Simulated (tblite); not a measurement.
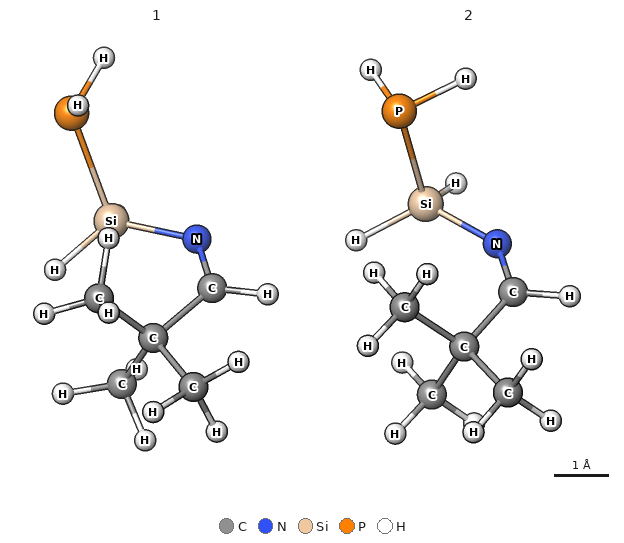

Two geometries of C₅H₁₄NPSi, drawn at one scale. One is the start of a relaxation, the other its converged end. A ball-and-stick model, seen from a free direction.

Theory: tblite 0.8.0, GFN2-xTB geometry optimisation, gas phase. 

**Which of the two is the end point?**

Structure 2 is the relaxed one. After 230 geometry steps the energy has fallen by 174.5 kJ/mol. The atom that moves furthest after the best rigid fit is an H atom (1.78 Å). By element the largest moves are H 1.78 Å, P 0.63 Å, Si 0.35 Å, N 0.23 Å, C 0.22 Å. Among the contacts that change: C–H 1.142 → 1.088 Å, H–P 1.434 → 1.380 Å, C–C 1.491 → 1.533 Å, N–Si 1.745 → 1.704 Å. Among the angles between lasting bonds that change: H–P–H 115.7° → 92.4°, Si–P–H 110.7° → 94.0°, C–N–Si 125.7° → 142.1°. Among other motions, groups turn about C–C by about 50°, C–C by about 45°, C–C by about 25°. Cost: 2.3 s on 1 thread of Arm Neoverse V1 (shared host).
